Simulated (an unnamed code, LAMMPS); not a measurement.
# A ladder of settings on free surface of ionic liquid triethylsulfonium formate with water at 380 K (81 atoms), part 2 of 4

Aim: see how far forces, energy and gap of free surface of ionic liquid triethylsulfonium formate with water at 380 K (81 atoms) move when the settings change, and what each change costs. A setting counts as converged where the r.m.s. difference of forces stays under 1 % of the r.m.s. force.

unnamed code; Kohn-Sham DFT, PBE+D3(BJ), PAW (set soft_2), plane waves.

The cell: 21 C, 3 S, 50 H and 7 O. The network of contacts between molecules at the start is that of the classical potential that made the cell. Only the Γ point is sampled, in a cell whose shortest periodic width is 9 Å.

So far. Step 3 (Plane-wave single point): The r.m.s. force component of 1.0 eV/Å sets the scale for the differences below.

### 4. Isolated slab (cell lengthened by the program)

Periodic images along the normal couple through the vacuum; this run cuts them off.

Contents of input.yaml:

```yaml
crystal:
  lattice:
    - [8.66843, 0.0, 0.0]
    - [0.0, 8.66843, 0.0]
    - [0.0, 0.0, 21.47169]
  atoms:
    [... the 81 atom lines of step 3 ...]
  periodic: [true, true, false]
kpoints:
  mp_grid: { grid: [1, 1, 1] }
hamiltonian:
  xc: pbe
  dispersion: d3bj
scf:
  occupations: { method: fermi_dirac, width: 0.025 }
output:
  forces: true
  populations: true
  dos:
    method: { smearing: { sigma: 0.1 } }
    de: 0.1
    projected: { site_lists: { C: [C], H: [H], O: [O], S: [S] } }
  eigenvalues: true
  write_density: true
  write_potential: true
  volumetric_format: npy
```

Command:

```
dft run input.yaml --threads 4 --pin off --max-ram 8192MiB --backend cpu --events-out ev --progress --plain --runs-dir out
```

Numbers of over 12 decimals in the logs are rounded to 6 here.

The log of the run:

```text
Warning: crystal.periodic: the lattice vector that does not repeat stood 0.000° off the slab's normal, 21.472 Å along it as the deck builds it. The run solves the slab on a vector along the normal, 51.008 Å long, with every atom where it was (on the deck's vector they left 7.87 Å outside them, and the widest stretch free of ions among them is 1.39 Å). [...]
crystal.periodic: the lattice vector that does not repeat stood 0.000° off the slab's normal, 21.472 Å along it as the deck builds it. The run solves the slab on a vector along the normal, 51.008 Å long, with every atom where it was (on the deck's vector they left 7.87 Å outside them, [...]
[...]
Crystal: 81 atoms, lattice volume = 3832.832 Å³
Basis set: ecut = 420 eV, 75083 PW (Γ), exchange–correlation on 120×120×720 points (8 copies of the dense FFT grid, shifted against one another)
Bands: 178, of which v1, the nominal top of the filled ones, is band 97 counted from 1 (96 counted from 0)
Symmetry: 1 space group operations
[...]
k-points: 1
[...]
SCF iter   1: F=—  HF=-12745.727679 eV  |F-HF|=—  |Δ(HF+E_count)|=         —  Δρ=4.53e-3  dr2=1.87e0  ethr=1.77e-3  ⟨swp⟩=7.0  Hψ=940  notcnv=0  defer=64
[...]
SCF iter   9: F=—  HF=-12744.957366 eV  |F-HF|=—  |Δ(HF+E_count)|=   4.87e-8  Δρ=4.43e-6  dr2=4.99e-7  ethr=4.20e-9  ⟨swp⟩=3.0  Hψ=202  notcnv=0  defer=75
SCF iter  10: F=-12744.957366 eV  HF=-12744.957366 eV  |F-HF|=5.76e-8  |Δ(HF+E_count)|=   2.27e-7  Δρ=1.80e-6  dr2=6.46e-8  ethr=5.15e-11  ⟨swp⟩=35.0  Hψ=2159  notcnv=0
SCF 1 converged in 10 iterations: F = -12744.957366 eV  dr2 = 6.46e-8
[...]
SCF converged after 10 iterations
Free energy (F): -12744.957366 eV
[...]
Internal energy: -12744.957366 eV  (E = F + TS)
E sigma→0 (E₀):  -12744.957366 eV
Fermi energy:    -3.395068 eV
[...]
Σ components = -12744.957366   (vs F -12744.957366, Δ=0.00e0)
--- Forces (eV/Å), atoms counted from 1 ---
  atom   1  C      0.29945263    -0.39677292     0.52092717
  atom   2  C     -0.76871181     0.05652087     0.12880068
  atom   3  S     -0.52266296     1.40571439     1.27262712
  atom   4  C      0.99181788    -0.64361025     2.41241615
[...]
atom  81  H     -0.86623208     0.42067586    -1.36671299
  max |Σ_I F_I| component: 3.69e-5 eV/Å
--- Band table (eV) ---
[...]
° read free of the cell's end (the report's vacuum.weakly_bound_levels)
  °? not known for the slab's own: over its row's bound_up_to_ev there, or no deeper under its free states than its continued_xc_part_ev in size
--- Löwdin populations: 81 sites ---
  site symbol       q [e]
     0      C      4.4640
     1      C      4.3435
     2      S      5.1708
[...]
80      H      0.5990
  spilling = 0.015505 (of n_electrons = 194.000000)
```

The job ended after 34 s (4 threads of Arm Neoverse V1, shared host; peak memory 2.8 GiB).

The program notes that it set the height of the cell itself.

Forces differ from the reference by 3.0 meV/Å r.m.s., 0.30 % of their size; the energy by +0.13 meV/atom and the gap by -0.085 eV. It took 2.7 times the reference's time (shared host, so rough).

Numbers from this run:

- free energy: -12744.9574 eV
- free energy per atom: -157.3452 eV/atom
- SCF cycles: 10
- r.m.s. force component: 1.023 eV/Å
- longest force: 4.206 eV/Å
- Fermi energy: -3.395 eV
- gap (highest filled to lowest empty level): 1.374 eV
- potential 4.5 Å over the upper face: 3.253 eV
- potential 4.5 Å under the lower face: 3.537 eV
- spilling of the projection: 0.0155

Length of the force by element and coordination:

```tsv
element	coordination	atoms	mean length of the force (eV/Å)	spread	least	most
C	all	21	2.04	1.03	0.72	4.21
C	3	3	1.22	0.186	1.02	1.47
C	4	18	2.18	1.05	0.72	4.21
H	all	50	1.30	0.780	0.294	3.67
O	all	7	1.14	0.398	0.466	1.62
O	1	6	1.19	0.401	0.466	1.62
O	2	1	0.786	0	0.786	0.786
S	all	3	2.51	0.477	1.97	3.13
```

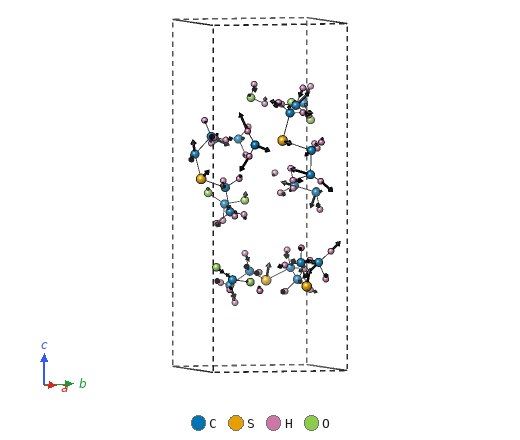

Forces as arrows; the longest in the cell is 4.21 eV/Å. Bonds to atoms that aren't drawn are left out. Some periodic images of atoms are drawn too.

Löwdin charges by element and coordination (they lack the spilled electrons, 0.037 e an atom on average):

```tsv
element	coordination	atoms	mean charge (e)	spread	least	most
C	all	21	-0.284	0.295	-0.479	0.434
C	3	3	0.424	0.0096	0.411	0.434
C	4	18	-0.402	0.0632	-0.479	-0.299
H	all	50	0.216	0.0575	0.0182	0.401
O	all	7	-0.591	0.0687	-0.755	-0.549
O	1	6	-0.564	0.017	-0.591	-0.549
O	2	1	-0.755	0	-0.755	-0.755
S	all	3	0.778	0.0429	0.724	0.829
```

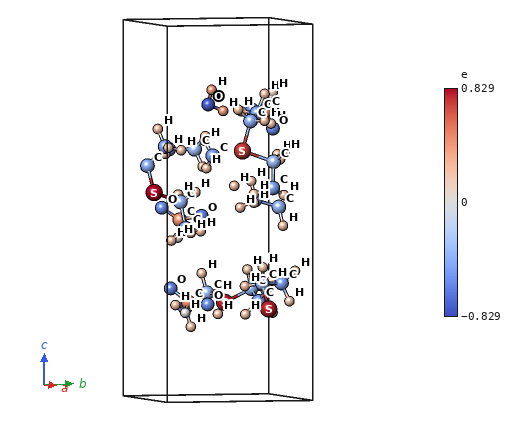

Atoms coloured by Löwdin charge. Bonds to atoms that aren't drawn are left out. Some periodic images of atoms are drawn too.

States in the cell by windows of 1 eV, zero at the Fermi level; the larger projections on atomic orbitals stand beside the total:

```tsv
from (eV)	to (eV)	total	C p	H s	O p	S p	C s
-14	-13	5.0	1.0	1.6	0.0	0.3	2.0
-13	-12	11.5	2.5	3.6	0.0	0.7	4.0
-12	-11	1.6	0.4	0.5	0.0	0.1	0.4
-11	-10	0.4	0.2	0.1	0.0	0.1	0.0
-10	-9	20.7	10.8	4.2	1.1	2.6	1.0
-9	-8	14.9	7.8	3.7	1.5	0.5	0.6
-8	-7	14.8	9.6	3.7	0.1	0.7	0.1
-7	-6	27.9	14.9	6.1	3.5	1.9	0.1
-6	-5	32.2	14.2	8.2	5.4	3.0	0.1
-5	-4	7.1	2.2	0.9	3.6	0.1	0.0
-4	-3	2.0	0.0	0.0	1.9	0.0	0.0
-3	-2	3.9	0.0	0.0	3.8	0.0	0.0
-2	-1	9.9	0.1	0.7	8.9	0.0	0.1
-1	0	4.2	0.0	0.4	3.6	0.0	0.0
0	1	6.1	1.8	0.5	0.0	2.2	0.7
1	2	6.8	1.7	0.8	0.0	2.1	0.9
2	3	10.0	1.3	2.8	0.1	0.3	0.8
3	4	26.9	4.2	6.0	1.0	0.6	1.3
4	5	35.1	5.0	6.8	1.3	0.4	1.8
```

Between -22 and -14 eV lie 38 more states.

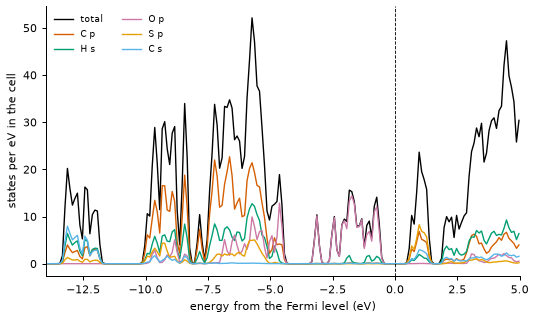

Total and projected density of states, with the broadening of the input.

The levels nearest the highest filled one (over half full), pooled over k-points and spins:

```tsv
level less the highest filled one (eV)	occupation
-1.06	2
-0.915	2
-0.677	2
-0.388	2
-0.134	2
0	2
1.37	0
1.59	0
1.65	0
1.74	0
1.87	0
1.97	0
```

Planar average of the electrostatic potential energy along the normal, with the Fermi level as zero, after a running mean with a triangular window 4 Å wide at its base:

```tsv
height (Å)	potential energy (eV)
0.0	3.54
2.0	3.36
4.1	-0.34
6.1	0.17
8.1	1.87
10.2	-1.05
12.2	-1.42
14.3	-0.93
16.3	1.21
18.3	3.16
20.4	3.25
22.4	3.25
24.4	3.25
26.5	3.25
28.5	3.25
30.5	3.25
32.6	3.25
34.6	3.31
36.6	3.50
38.7	3.54
40.7	3.54
42.8	3.54
44.8	3.54
46.8	3.54
48.9	3.54
50.9	3.54
```

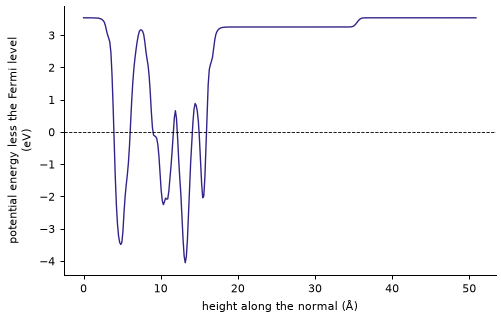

Planar average of the electrostatic potential energy; the dashed line is the Fermi level.

### 5. Spin polarised

Spin is switched on, but no starting moments are typed.

input.yaml, as its differences from that of step 4:

```diff
@@ -7,3 +7,2 @@
     [... the 81 atom lines of step 3 ...]
-  periodic: [true, true, false]
 kpoints:
@@ -15,2 +14,3 @@
   occupations: { method: fermi_dirac, width: 0.025 }
+  lower_state_search: "off"
 output:
@@ -23,4 +23,3 @@
   eigenvalues: true
-  write_density: true
-  write_potential: true
-  volumetric_format: npy
+magnetization:
+  spin_polarized: true
```

The log of the run:

```text
[...]
Crystal: 81 atoms, lattice volume = 1613.419 Å³
Basis set: ecut = 420 eV, 31607 PW (Γ), exchange–correlation on 120×120×288 points (8 copies of the dense FFT grid, shifted against one another)
Bands: 178, of which v1, the nominal top of the filled ones, is band 97 counted from 1 (96 counted from 0)
Symmetry: 1 space group operations
[...]
k-points: 1
[...]
SCF iter   1: F=—  HF=-12793.060897 eV  |F-HF|=—  |Δ(HF+E_count)|=         —  Δρ=4.40e-2 (↑4.40e-2 ↓4.40e-2)  dr2=1.45e2  dr2_m=0.00e0  M=0.000 μB ∫|m|=0.000 μB  β_m=0.30  ethr=3.10e-3  ⟨swp⟩=6.0  Hψ=751  notcnv=0  defer=59
[...]
spin=Collinear: Resta preconditioning applied to the charge; magnetization (m = ρ↑ − ρ↓) channel mixes plain (no charge-response kernel on spin).
SCF iter   2: F=—  HF=-12755.882158 eV  |F-HF|=—  |Δ(HF+E_count)|=    3.72e1  Δρ=2.35e-2 (↑2.35e-2 ↓2.35e-2)  dr2=3.32e1  dr2_m=0.00e0  M=0.000 μB ∫|m|=0.000 μB  β_m=0.42  ethr=3.10e-3  ⟨swp⟩=4.0  Hψ=373  notcnv=0  defer=75
SCF iter   3: F=—  HF=-12745.824578 eV  |F-HF|=—  |Δ(HF+E_count)|=    1.01e1  Δρ=8.90e-3 (↑8.90e-3 ↓8.90e-3)  dr2=3.14e0  dr2_m=0.00e0  M=0.000 μB ∫|m|=0.000 μB  β_m=0.52  ethr=3.10e-3  ⟨swp⟩=3.0  Hψ=304  notcnv=0  defer=75
[...]
SCF iter  19: F=—  HF=-12744.968023 eV  |F-HF|=—  |Δ(HF+E_count)|=   5.14e-8  Δρ=1.94e-6 (↑1.94e-6 ↓1.94e-6)  dr2=2.00e-7  dr2_m=0.00e0  M=0.000 μB ∫|m|=0.000 μB  β_m=0.45  ethr=2.85e-10  ⟨swp⟩=3.0  Hψ=201  notcnv=0  defer=75
SCF iter  20: F=-12744.968023 eV  HF=-12744.968023 eV  |F-HF|=6.44e-9  |Δ(HF+E_count)|=   1.10e-8  Δρ=4.99e-7 (↑4.99e-7 ↓4.99e-7)  dr2=7.95e-9  dr2_m=0.00e0  M=0.000 μB ∫|m|=0.000 μB  ethr=5.15e-11  ⟨swp⟩=20.0  Hψ=1322  notcnv=0
SCF 1 converged in 20 iterations: F = -12744.968023 eV  dr2 = 7.95e-9
[...]
SCF converged after 20 iterations
Magnetization: 0.0000 μB (97.0000 up, 97.0000 down)
Absolute magnetization: 0.0000 μB (∫|ρ↑−ρ↓|)
[...]
Per-site moments (μB) at R_I (Å): [(0.0, 0.446208), (0.0, 0.446006), (0.0, 0.713377), (0.0, 0.430361), (0.0, 0.438524), (0.0, 0.454185), (0.0, 0.454347), (0.0, 0.446208), [...]
Free energy (F): -12744.968023 eV
[...]
Internal energy: -12744.968023 eV  (E = F + TS)
E sigma→0 (E₀):  -12744.968023 eV
Fermi energy:    -0.731681 eV
[...]
Σ components = -12744.968023   (vs F -12744.968023, Δ=0.00e0)
--- Forces (eV/Å), atoms counted from 1 ---
  atom   1  C      0.29856460    -0.39487513     0.52122863
  atom   2  C     -0.76879146     0.05370720     0.12995769
  atom   3  S     -0.52177174     1.40596186     1.27621536
  atom   4  C      0.99111014    -0.64327443     2.41427283
[...]
atom  81  H     -0.86661299     0.41898461    -1.36338681
  max |Σ_I F_I| component: 4.09e-5 eV/Å
--- Band table (eV) ---
[...]
--- Löwdin populations: 81 sites ---
  site symbol       q [e]    m [muB]
     0      C      4.4640     0.0000
     1      C      4.3435     0.0000
     2      S      5.1707     0.0000
[...]
80      H      0.5985     0.0000
  spilling = 0.015505 (of n_electrons = 194.000000)
```

The job ended after 25 s (4 threads; peak memory 1.9 GiB).

The program notes that spin was on with no starting moments.

Keys that differ from the reference: magnetization.spin_polarized = true and scf.lower_state_search = "off".

Forces differ from the reference by 0.011 meV/Å r.m.s., 0.0011 % of their size. It took 25 s and 20 cycles; the reference's time can't be set against it, since the two runs asked for unlike analyses. The run ended on the unpolarised solution; from a start without moments that doesn't show that none is preferred.

Read from the output:

| Quantity | Value |
| --- | --- |
| free energy | -12744.9680 eV |
| free energy per atom | -157.3453 eV/atom |
| SCF cycles | 20 |
| r.m.s. force component | 1.023 eV/Å |
| longest force | 4.206 eV/Å |
| Fermi energy | -0.7317 eV |
| gap (highest filled to lowest empty level) | 1.459 eV |
| spilling of the projection | 0.0155 |

Length of the force by element and coordination:

```tsv
element	coordination	atoms	mean length of the force (eV/Å)	spread	least	most
C	all	21	2.04	1.03	0.719	4.21
C	3	3	1.22	0.180	1.02	1.45
C	4	18	2.18	1.05	0.719	4.21
H	all	50	1.30	0.78	0.294	3.67
O	all	7	1.13	0.401	0.460	1.62
O	1	6	1.19	0.404	0.460	1.62
O	2	1	0.780	0	0.780	0.780
S	all	3	2.51	0.477	1.97	3.13
```

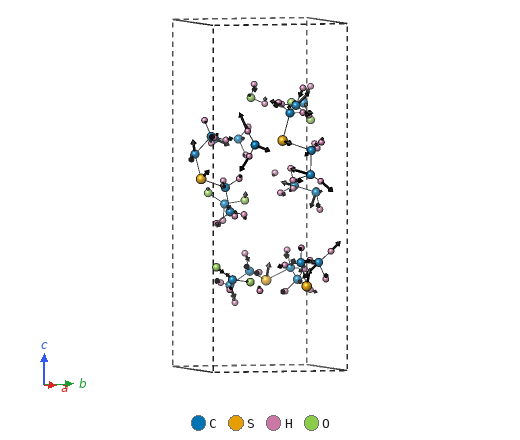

Forces as arrows; the longest in the cell is 4.21 eV/Å. Bonds to atoms that aren't drawn are left out. Some periodic images of atoms are drawn too.

Löwdin charges by element and coordination (they lack the spilled electrons, 0.037 e an atom on average):

```tsv
element	coordination	atoms	mean charge (e)	spread	least	most
C	all	21	-0.284	0.295	-0.479	0.434
C	3	3	0.424	0.0095	0.411	0.434
C	4	18	-0.402	0.0632	-0.479	-0.299
H	all	50	0.216	0.0576	0.0177	0.402
O	all	7	-0.591	0.0687	-0.755	-0.549
O	1	6	-0.564	0.0168	-0.591	-0.549
O	2	1	-0.755	0	-0.755	-0.755
S	all	3	0.777	0.043	0.724	0.829
```

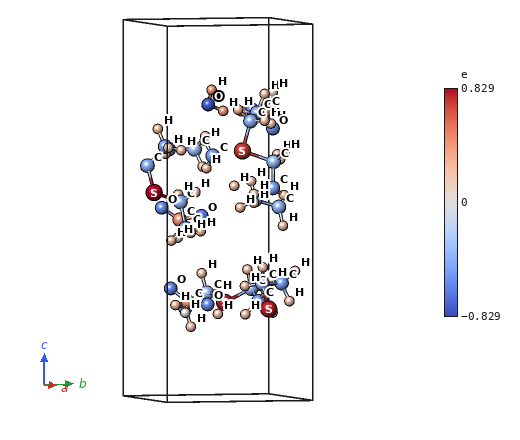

Atoms coloured by Löwdin charge. Bonds to atoms that aren't drawn are left out. Some periodic images of atoms are drawn too.

States in the cell by windows of 1 eV, zero at the Fermi level; the larger projections on atomic orbitals stand beside the total:

```tsv
from (eV)	to (eV)	total up	total down	C p	H s	O p	S p	C s
-14	-13	1.9	1.9	0.7	1.2	0.0	0.3	1.5
-13	-12	6.2	6.2	2.6	3.8	0.0	0.7	4.4
-12	-11	0.9	0.9	0.5	0.5	0.0	0.1	0.5
-11	-10	0.0	0.0	0.0	0.0	0.0	0.0	0.0
-10	-9	10.0	10.0	10.3	4.0	1.1	2.6	0.9
-9	-8	8.0	8.0	8.4	4.0	1.6	0.6	0.6
-8	-7	6.6	6.6	8.7	3.3	0.1	0.5	0.1
-7	-6	13.9	13.9	15.1	6.1	3.2	2.0	0.1
-6	-5	16.9	16.9	14.9	8.6	5.8	3.1	0.1
-5	-4	3.6	3.6	2.2	0.9	3.6	0.1	0.0
-4	-3	0.8	0.8	0.0	0.0	1.5	0.0	0.0
-3	-2	2.0	2.0	0.0	0.0	3.9	0.0	0.0
-2	-1	5.0	5.0	0.1	0.7	9.0	0.0	0.1
-1	0	2.2	2.2	0.0	0.5	3.8	0.0	0.0
0	1	2.4	2.4	1.5	0.4	0.0	1.7	0.5
1	2	3.7	3.7	2.0	0.6	0.0	2.6	1.0
2	3	4.6	4.6	1.0	2.7	0.1	0.2	0.9
3	4	11.8	11.8	4.5	6.1	1.0	0.7	1.3
4	5	15.8	15.8	4.9	6.7	1.4	0.4	1.8
```

Between -22 and -14 eV lie 38 more states.

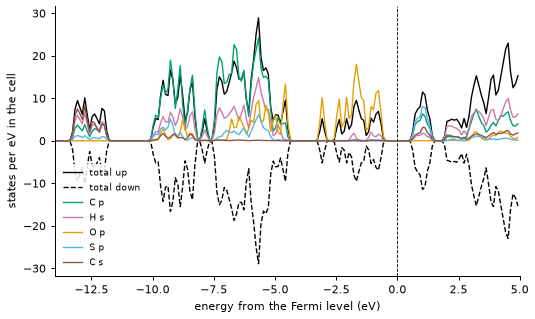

Total and projected density of states, with the broadening of the input. Down spins are drawn downwards.

The levels nearest the highest filled one (over half full), pooled over k-points and spins:

```tsv
level less the highest filled one (eV)	occupation
-0.340	1
-0.340	1
-0.137	1
-0.137	1
0	1
0	1
1.46	0
1.46	0
1.59	0
1.59	0
1.73	0
1.73	0
```

### 6. Support functions high

With localised support functions most steps grow linearly with size, though the diagonalisation grows faster unless the density matrix is cut; this run measures error and cost at this size.

This step: Kohn-Sham DFT, PBE+D3(BJ), PAW (set soft_2), localised support functions (high) (unnamed code).

input.yaml, the sections that differ from step 5:

```yaml
scf:
  occupations: { method: fermi_dirac, width: 0.025 }
  eigensolver: { kind: { support_functions: { accuracy: high } } }
  mixing: { beta: 0.2 }
  max_iter: 150
output:
  forces: true
  populations: true
  dos:
    method: { smearing: { sigma: 0.15 } }
    de: 0.1
    projected: { site_lists: { C: [C], H: [H], O: [O], S: [S] } }
  eigenvalues: true
# crystal, kpoints, hamiltonian: as in step 5
# magnetization: removed
```

The log of the run:

```text
Warning: scf.eigensolver.kind.support_functions: disabling space-group detection — the functions' gradient is summed over unrotated k-points, so no spatial operation reduces the k-mesh or symmetrises the density; time reversal is kept, so that k and −k are solved as one point where they differ and the mesh holds both, and exact exchange and, on two spinor components, a DFT+U term hold to it where the run has them: [...]
Warning: basis.ecutwfc = 631 eV, auto-derived: no grid that the accuracy of the support functions lays serves the files at the lower one that their records recommend; a deck with other species or settings can derive another value
settings of this run that can trade accuracy for cost: scf.eigensolver.kind.support_functions [...]
Engine: dft, aarch64-unknown-linux-gnu
Pseudopotentials: kind: paw
Pseudopotential: C, paw, valence charge 4, recommended cutoff 420 eV (normal), C.paw
Pseudopotential: S, paw, valence charge 6, recommended cutoff 420 eV (normal), S.paw
Pseudopotential: H, paw, valence charge 1, recommended cutoff 420 eV (normal), H.paw
Pseudopotential: O, paw, valence charge 6, recommended cutoff 420 eV (normal), O.paw
Functional definition: PBE
  parameter kappa = 0.804
  parameter beta = 0.066725
  exchange = pbe_x(kappa = kappa, mu = beta*pi^2/3)
  correlation = pbe_c(beta = beta)
Error: memory limit exceeded: the `scf loop` phase needs 9.34 GiB against the run's memory maximum of 8.00 GiB; largest carriers: support functions 6.14 GiB, kept support functions 1.00 GiB, density mixer 0.69 GiB, ion tables 0.47 GiB, unmodelled-tail allowance 0.36 GiB; [...]
with nothing else changed it takes a maximum of at least 9.34 GiB, with nothing to spare, and 10.28 GiB leaves up to a tenth: --max-ram 10.28GiB where that set the maximum, else more of the term that did, and with no share typed, where 10.28 GiB is over 0.88 of the host's memory or its container's limit, [...]
```

Elapsed: 6.8 s, on 4 threads; peak memory 0.68 GiB.

The run ended with an error.

The program's message: “Error: memory limit exceeded: the `scf loop` phase needs 9.34 GiB against the run's memory maximum of 8.00 GiB; largest carriers: support functions 6.14 GiB, kept support functions 1.00 GiB, density m …”

The refusal is over memory: the job needs 9.34 GiB where 8.00 GiB were allowed.

(Part 2 of 4 ends here.)

[Logs are printed without paths, hosts, clocks, repeated set-up lines and the standing remarks that a program may print on its own settings, such as how far it seeks lower states.]

[Hosts, paths, dates, database ids (printed as entryN), source tags and the programs' standing remarks are cut or masked in the printed files.]
